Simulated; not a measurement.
# Zr2CO2 MXene, 4 layers (80 atoms): cheaper and dearer calculations compared, part 2 of 3

Aim: see how far forces, energy and gap of Zr2CO2 MXene, 4 layers (80 atoms) move when the settings change, and what each change costs. A setting counts as converged where the r.m.s. difference of forces stays under 1 % of the r.m.s. force.

Kohn-Sham DFT, PBE+D4, PAW (set soft_2), plane waves.

The cell: 16 C, 32 Zr and 32 O. The cell is under 6 Å thick along two periodic directions.

So far. Step 3 (Cutoff 600 eV): Forces differ from the reference by 0.52 meV/Å r.m.s., 0.13 % of their size, well within a tolerance of 1 %; the energy by -3.0 meV/atom. It took 5.6 min and 12 cycles; the reference's time can't be set against it, since the two runs asked for unlike analyses.

## (4) Isolated slab (cell lengthened by the program)

Periodic images along the normal couple through the vacuum; this run cuts them off.

input.yaml reads:

```yaml
crystal:
  lattice:
    - [6.7524, 0.0, 0.0]
    - [-3.3762, 5.84775, 0.0]
    - [0.0, 0.0, 40.78]
  atoms:
    [... the 80 atom lines of step 2 ...]
  periodic: [true, true, false]
kpoints:
  mp_grid: { grid: [2, 2, 1] }
hamiltonian:
  xc: pbe
  dispersion: d4
scf:
  occupations: { method: fixed }
output:
  forces: true
  populations: intrinsic
  dos:
    method: { smearing: { sigma: 0.08 } }
    de: 0.1
    projected:
      site_lists:
        C: [C]
        O: [O]
        Zr: [Zr]
        layer_1: [0, 1, 2, 3, 4, 5, 6, 7, 8, 9, 10, 11, 12, 13, 14, 15, 16, 17, 18, 19]
        layer_2: [20, 21, 22, 23, 24, 25, 26, 27, 28, 29, 30, 31, 32, 33, 34, 35, 36, 37, 38, 39]
        layer_3: [40, 41, 42, 43, 44, 45, 46, 47, 48, 49, 50, 51, 52, 53, 54, 55, 56, 57, 58, 59]
        layer_4: [60, 61, 62, 63, 64, 65, 66, 67, 68, 69, 70, 71, 72, 73, 74, 75, 76, 77, 78, 79]
  eigenvalues: true
  write_density: true
  write_potential: true
  volumetric_format: npy
```

Started as:

```bash
> dft run input.yaml --threads 4 --pin off --max-ram 8192MiB --backend cpu --events-out ev --progress --plain --runs-dir out
```

Numbers of over 12 decimals in the logs are rounded to 6 here.

Output:

```text
Warning: crystal.periodic: the lattice vector that does not repeat stood 0.000° off the slab's normal, 40.780 Å along it as the deck builds it. The run solves the slab on a vector along the normal, 77.391 Å long, with every atom where it was (on the deck's vector they left 13.98 Å outside them, and the widest stretch free of ions among them is 2.81 Å). [...]
crystal.periodic: the lattice vector that does not repeat stood 0.000° off the slab's normal, 40.780 Å along it as the deck builds it. The run solves the slab on a vector along the normal, 77.391 Å long, with every atom where it was (on the deck's vector they left 13.98 Å outside them, [...]
[...]
Crystal: 80 atoms, lattice volume = 3055.905 Å³
Basis set: ecut = 420 eV, 59875 PW (Γ), exchange–correlation on 96×96×1080 points (8 copies of the dense FFT grid, shifted against one another)
Bands: 400, of which v1, the nominal top of the filled ones, is band 320 counted from 1 (319 counted from 0)
Symmetry: 1 space group operations
[...]
k-points: 4
[...]
SCF iter   1: F=—  HF=-156164.589149 eV  |F-HF|=—  |Δ(HF+E_count)|=         —  Δρ=4.03e-3  dr2=8.55e-1  ethr=1.77e-3  ⟨swp⟩=7.0  Hψ=7023  notcnv=0  defer=290
[...]
SCF iter  11: F=—  HF=-156164.458194 eV  |F-HF|=—  |Δ(HF+E_count)|=   1.22e-7  Δρ=1.86e-6  dr2=1.17e-7  ethr=1.17e-10  ⟨swp⟩=3.2  Hψ=2648  notcnv=0  defer=299
SCF iter  12: F=-156164.458194 eV  HF=-156164.458194 eV  |F-HF|=3.29e-8  |Δ(HF+E_count)|=   5.35e-8  Δρ=1.04e-6  dr2=4.54e-8  ethr=1.56e-11  ⟨swp⟩=30.5  Hψ=20234  notcnv=0
SCF 1 converged in 12 iterations: F = -156164.458194 eV  dr2 = 4.54e-8
[...]
SCF converged after 12 iterations
[...]
Free energy (F): -156164.458194 eV
[...]
Internal energy: -156164.458194 eV  (E = F + TS)
E sigma→0 (E₀):  -156164.458194 eV
Fermi energy:    -5.412716 eV
[...]
Σ components = -156164.458194   (vs F -156164.458194, Δ=0.00e0)
--- Forces (eV/Å), atoms counted from 1 ---
  atom   1  C     -0.22835920    -0.05461572    -0.19522660
  atom   2  Zr     0.16058639     0.01349405     0.55861866
  atom   3  Zr    -0.11524843     0.36633457    -0.65371078
  atom   4  O     -0.04132922     0.09690666    -0.70009433
[...]
atom  80  O      0.06708853    -0.00326157     0.94146862
  max |Σ_I F_I| component: 3.30e-4 eV/Å
--- Band table (eV) ---
[...]
° read free of the cell's end (the report's vacuum.weakly_bound_levels)
--- intrinsic populations: 80 sites ---
  site symbol       q [e]
     0      C      4.9764
     1     Zr     10.8231
     2     Zr     10.8172
[...]
79      O      6.6855
  spilling = -0.000000 (of n_electrons = 640.000000)
```

Wall time 7.8 min (4 threads of Arm Neoverse V1, shared host); peak memory 7.5 GiB.

The program notes that it cut back its work space to fit the memory limit and it set the height of the cell itself.

Forces differ from the reference by 2.0 meV/Å r.m.s., 0.49 % of their size; the energy by +0.11 meV/atom and the gap by -0.019 eV. It took 2.3 times the reference's time (shared host, so rough).

Read from the output:

```yaml
free_energy: -156164.4582 eV
free_energy_per_atom: -1952.0557 eV/atom
scf_cycles: 12
r_m_s_force_component: 0.4166 eV/Å
longest_force: 1.245 eV/Å
fermi_energy: -5.413 eV
spacing_of_highest_filled_and_lowest_empty_level: 0.7967 eV
potential_4p5_a_over_the_upper_face: 5.342 eV
potential_4p5_a_under_the_lower_face: 5.483 eV
```

Length of the force by element:

```csv
element,coordination,atoms,mean length of the force (eV/Å),spread,least,most
C,all,16,0.211,0.107,0.0641,0.474
O,all,32,0.758,0.160,0.422,1.05
Zr,all,32,0.794,0.205,0.416,1.24
```

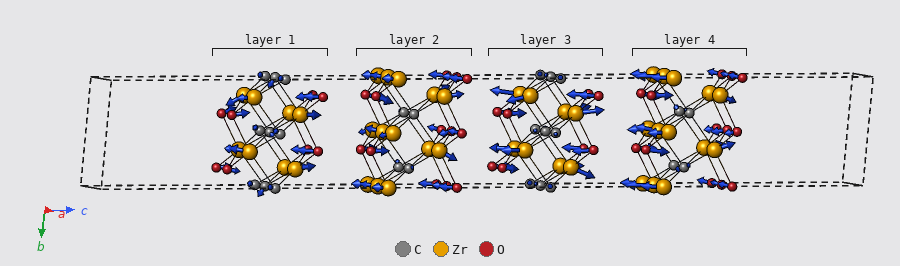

Forces as arrows; the longest in the cell is 1.24 eV/Å. Bonds to atoms that aren't drawn are left out. Some periodic images of atoms are drawn too.

Intrinsic-atomic-orbital charges by element:

| element | coordination | atoms | mean charge (e) | spread | least | most |
| --- | --- | --- | --- | --- | --- | --- |
| C | all | 16 | -0.975 | 0.002 | -0.978 | -0.971 |
| O | all | 32 | -0.690 | 0.0045 | -0.698 | -0.682 |
| Zr | all | 32 | 1.18 | 0.0066 | 1.17 | 1.20 |

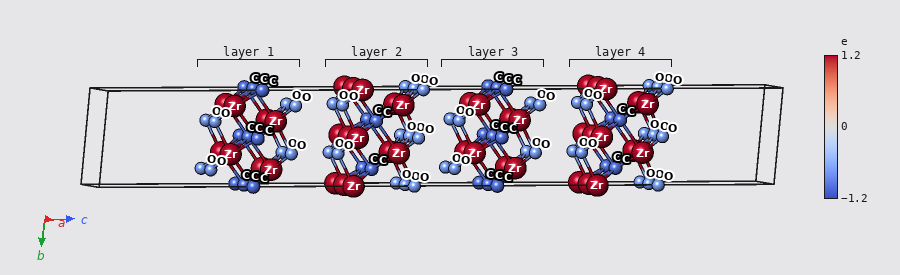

Atoms coloured by intrinsic-atomic-orbital charge. Bonds to atoms that aren't drawn are left out. Some periodic images of atoms are drawn too.

By region:

```csv
region,atoms,mean length of the force (eV/Å),net charge (e)
layer 1,20,0.637,0
layer 2,20,0.549,0
layer 3,20,0.798,0
layer 4,20,0.669,0
```

States in the cell by windows of 1 eV, zero at the Fermi level; the larger projections on atomic orbitals stand beside the total:

```csv
from (eV),to (eV),total,Zr d,O p,layer 4,layer 3,layer 1,layer 2
-14,-10,0.0,0.0,0.0,0.0,0.0,0.0,0.0
-10,-9,22.7,4.3,0.3,7.1,7.1,4.7,3.8
-9,-8,9.3,2.4,0.1,0.9,0.9,3.3,4.1
-8,-6,0.0,0.0,0.0,0.0,0.0,0.0,0.0
-6,-5,7.9,2.4,3.7,2.5,2.0,1.7,1.8
-5,-4,95.8,23.5,61.5,26.6,23.9,23.1,21.8
-4,-3,87.4,14.9,63.4,18.6,21.7,22.7,23.7
-3,-2,28.3,8.3,6.9,8.6,8.1,6.4,4.8
-2,-1,47.8,11.8,12.3,11.7,12.2,11.6,11.7
-1,0,19.8,3.8,5.6,3.3,3.6,5.7,7.0
0,1,4.4,2.4,1.3,1.3,1.4,0.8,0.9
1,2,28.1,22.1,4.2,7.0,6.8,7.0,6.7
2,3,25.1,19.9,2.5,6.7,6.6,5.8,5.5
```

The curve was stored every 0.100 eV, coarse against its broadening of 0.08 eV, so these counts are rough.

With fixed occupations the program's Fermi level is the highest filled level.

Between -26 and -14 eV lie 64 more states.

The stored curve holds about 384 of the 640 electrons; the rest, give or take the few that broadening carries across the Fermi level, lie in deeper levels below its range.

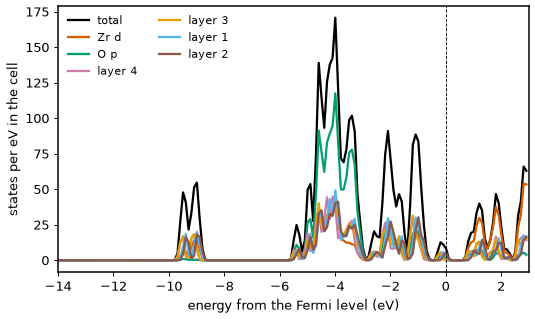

Total and projected density of states, with the broadening of the input.

The levels nearest the highest filled one (over half full), pooled over k-points and spins:

| level less the highest filled one (eV) | occupation |
| --- | --- |
| -0.204 | 2 |
| -0.187 | 2 |
| -0.0836 | 2 |
| -0.0626 | 2 |
| -0.0171 | 2 |
| 0 | 2 |
| 0.797 | 0 |
| 0.835 | 0 |
| 0.842 | 0 |
| 0.868 | 0 |
| 0.916 | 0 |
| 0.922 | 0 |

Planar average of the electrostatic potential energy along the normal, with the Fermi level as zero, after a running mean with a triangular window 4 Å wide at its base:

```
height (Å)  potential energy (eV)
       0.0                   5.48
       3.2                   5.48
       6.2                   0.13
       9.3                  -8.92
      12.3                  -1.07
      15.5                  -9.48
      18.5                  -8.44
      21.6                  -4.90
      24.7                  -9.36
      27.8                   0.86
      31.0                  -9.25
      34.0                  -4.50
      37.1                   5.33
      40.1                   5.34
      43.3                   5.34
      46.3                   5.34
      49.4                   5.34
      52.6                   5.34
      55.6                   5.34
      58.8                   5.39
      61.8                   5.48
      64.9                   5.48
      67.9                   5.48
      71.1                   5.48
      74.1                   5.48
      77.2                   5.48
```

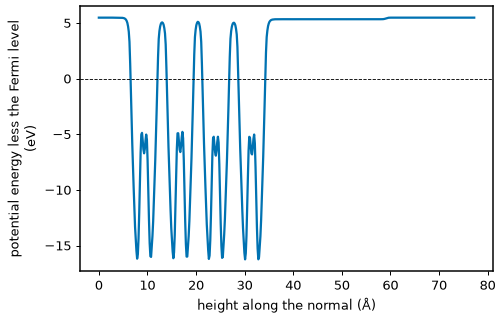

Planar average of the electrostatic potential energy; the dashed line is the Fermi level.

## (5) Γ point alone

Γ alone is the cheapest sampling; it is sound only if the cell is large enough.

Changes to input.yaml since step 4:

```diff
@@ -7,5 +7,4 @@
     [... the 80 atom lines of step 2 ...]
-  periodic: [true, true, false]
 kpoints:
-  mp_grid: { grid: [2, 2, 1] }
+  mp_grid: { grid: [1, 1, 1] }
 hamiltonian:
@@ -17,5 +16,5 @@
   forces: true
-  populations: intrinsic
+  populations: true
   dos:
-    method: { smearing: { sigma: 0.08 } }
+    method: { smearing: { sigma: 0.15 } }
     de: 0.1
@@ -31,4 +30 @@
   eigenvalues: true
-  write_density: true
-  write_potential: true
-  volumetric_format: npy
```

Output:

```text
[...]
Crystal: 80 atoms, lattice volume = 1610.253 Å³
Basis set: ecut = 420 eV, 31517 PW (Γ), exchange–correlation on 96×96×576 points (8 copies of the dense FFT grid, shifted against one another)
Bands: 400, of which v1, the nominal top of the filled ones, is band 320 counted from 1 (319 counted from 0)
Symmetry: 1 space group operations
[...]
k-points: 1
[...]
SCF iter   1: F=—  HF=-156148.365668 eV  |F-HF|=—  |Δ(HF+E_count)|=         —  Δρ=1.76e-2  dr2=8.45e0  ethr=1.77e-3  ⟨swp⟩=4.0  Hψ=1318  notcnv=0  defer=68
[...]
SCF iter  13: F=-156146.576728 eV  HF=-156146.576728 eV  |F-HF|=3.85e-8  |Δ(HF+E_count)|=   1.30e-8  Δρ=1.77e-6  dr2=7.76e-8  ethr=1.56e-11  ⟨swp⟩=15.0  Hψ=2140  notcnv=0
SCF 1 converged in 13 iterations: F = -156146.576728 eV  dr2 = 7.76e-8
[...]
SCF converged after 13 iterations
Free energy (F): -156146.576728 eV
[...]
Internal energy: -156146.576728 eV  (E = F + TS)
E sigma→0 (E₀):  -156146.576728 eV
Fermi energy:    6.349374 eV
[...]
--- Forces (eV/Å), atoms counted from 1 ---
  atom   1  C     -0.01795825    -0.16304308    -0.16844443
  atom   2  Zr     0.10647575     0.11903464     0.23058077
  atom   3  Zr    -0.16763366     0.27499499    -0.20625913
  atom   4  O      0.00759416     0.09683279    -0.57966679
  atom   5  O     -0.09286953    -0.24079230     0.51787937
  atom   6  C     -0.20448538    -0.18912394    -0.18836111
  atom   7  Zr    -0.08960878     0.04798721     0.34642251
  atom   8  Zr     0.13596179    -0.11409772    -0.07921384
  atom   9  O      0.07587196    -0.06210783    -0.55385031
  atom  10  O      0.13453306    -0.04100546     0.40249379
  atom  11  C      0.24953581     0.36534211    -0.25088147
  atom  12  Zr    -0.14002076     0.10111713     0.38947576
  atom  13  Zr    -0.07970258     0.09732427    -0.31664723
  atom  14  O     -0.02916107    -0.05634540    -0.72337071
[...]
atom  79  O     -0.06234529    -0.10089283    -0.43599382
  atom  80  O      0.12727392    -0.05665361     0.81381780
  max |Σ_I F_I| component: 3.97e-4 eV/Å
--- Band table (eV) ---
[...]
--- Löwdin populations: 80 sites ---
  site symbol       q [e]
     0      C      5.1090
     1     Zr     10.6231
     2     Zr     10.6162
[...]
79      O      6.7106
  spilling = 0.005397 (of n_electrons = 640.000000)
```

It took 42 s on 4 threads; peak memory 2.1 GiB; 2.5 min of CPU time.

Forces differ from the reference by 175 meV/Å r.m.s., 42 % of their size, far over a tolerance of 1 %; the energy by +224 meV/atom and the gap by -0.28 eV. The setting is coarser than the default on purpose.

## (6) Accuracy high

The program's preset is set to high. The cutoff stays at 420 eV, so this doesn't test the plane-wave basis.

Changes to input.yaml since step 5:

```diff
@@ -8,3 +8,3 @@
 kpoints:
-  mp_grid: { grid: [1, 1, 1] }
+  mp_grid: { grid: [2, 2, 1] }
 hamiltonian:
@@ -18,3 +18,3 @@
   dos:
-    method: { smearing: { sigma: 0.15 } }
+    method: { smearing: { sigma: 0.1 } }
     de: 0.1
@@ -30 +30,2 @@
   eigenvalues: true
+accuracy: high
```

Output:

```text
[...]
Crystal: 80 atoms, lattice volume = 1610.253 Å³
Basis set: ecut = 420 eV, 31517 PW (Γ), exchange–correlation on 108×108×640 points (8 copies of the dense FFT grid, shifted against one another)
Bands: 400, of which v1, the nominal top of the filled ones, is band 320 counted from 1 (319 counted from 0)
Symmetry: 1 space group operations
[...]
k-points: 4
[...]
SCF iter   1: F=—  HF=-156164.602574 eV  |F-HF|=—  |Δ(HF+E_count)|=         —  Δρ=5.62e-3  dr2=8.73e-1  ethr=1.77e-3  ⟨swp⟩=4.0  Hψ=5254  notcnv=0  defer=284
[...]
SCF iter  11: F=—  HF=-156164.467383 eV  |F-HF|=—  |Δ(HF+E_count)|=   9.82e-8  Δρ=2.80e-6  dr2=2.02e-7  ethr=1.52e-10  ⟨swp⟩=2.8  Hψ=2184  notcnv=0  defer=284
SCF iter  12: F=-156164.467383 eV  HF=-156164.467383 eV  |F-HF|=6.75e-9  |Δ(HF+E_count)|=   1.92e-8  Δρ=9.40e-7  dr2=2.49e-8  ethr=1.56e-11  ⟨swp⟩=14.8  Hψ=7903  notcnv=0
SCF 1 converged in 12 iterations: F = -156164.467383 eV  dr2 = 2.49e-8
[...]
SCF converged after 12 iterations
Free energy (F): -156164.467383 eV
[...]
Internal energy: -156164.467383 eV  (E = F + TS)
E sigma→0 (E₀):  -156164.467383 eV
Fermi energy:    6.056151 eV
[...]
Σ components = -156164.467383   (vs F -156164.467383, Δ=0.00e0)
--- Forces (eV/Å), atoms counted from 1 ---
  atom   1  C     -0.22835897    -0.05460541    -0.19783967
  atom   2  Zr     0.16060506     0.01347845     0.56270104
  atom   3  Zr    -0.11525899     0.36634012    -0.64921776
  atom   4  O     -0.04132291     0.09689523    -0.70293478
[...]
atom  80  O      0.06708812    -0.00326947     0.93851713
  max |Σ_I F_I| component: 2.70e-5 eV/Å
--- Band table (eV) ---
[...]
--- Löwdin populations: 80 sites ---
  site symbol       q [e]
     0      C      4.9246
     1     Zr     10.8075
     2     Zr     10.8013
[...]
79      O      6.6452
  spilling = 0.004092 (of n_electrons = 640.000000)
```

Wall time 3.1 min (4 threads); peak memory 5.5 GiB.

Forces differ from the reference by 0.004 meV/Å r.m.s., 0.001 % of their size, well within a tolerance of 1 %.

## (7) The ladder side by side

Differences are against the plane-wave reference (Kohn-Sham DFT, PBE+D4, PAW (set soft_2), plane waves), whose r.m.s. force component is 0.417 eV/Å. Energies are set beside the reference only for runs with its functional, potentials and electron count. Times are for 4 threads of Arm Neoverse V1, shared host. The reference's time includes grids, which some other runs skip.

| run | Δ force, r.m.s. (meV/Å) | share of r.m.s. force (%) | Δ energy (meV/atom) | Δ gap (eV) | cycles | time | host memory (GiB) |
| --- | --- | --- | --- | --- | --- | --- | --- |
| reference | - | - | - | - | 12 | 3.3 min | 6.5 |
| cutoff 600 eV | 0.522 | 0.125 | -3.03 | -2.0e-4 | 12 | 5.6 min | 6.8 |
| isolated slab (cell lengthened by the program) | 2.04 | 0.489 | 0.115 | -0.0191 | 12 | 7.8 min | 7.5 |
| Γ point alone | 175 | 42.0 | 224 | -0.282 | 13 | 42 s | 2.1 |
| accuracy high | 0.004 | 0.001 | 0 | 0 | 12 | 3.1 min | 5.5 |

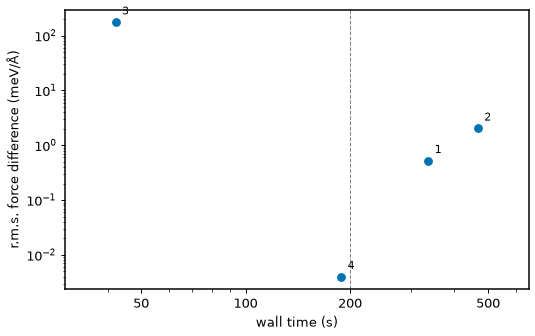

Force difference from the reference against wall time; the dashed line marks the reference's time. Points: 1 cutoff 600 eV; 2 isolated slab (cell lengthened by the program); 3 Γ point alone; 4 accuracy high.

(Part 2 of 3 ends here.)

[Logs are printed without paths, hosts, clocks, repeated set-up lines and the standing remarks that a program may print on its own settings, such as how far it seeks lower states.]

[Hosts, paths, dates, database ids (printed as entryN), source tags and the programs' standing remarks are cut or masked in the printed files.]
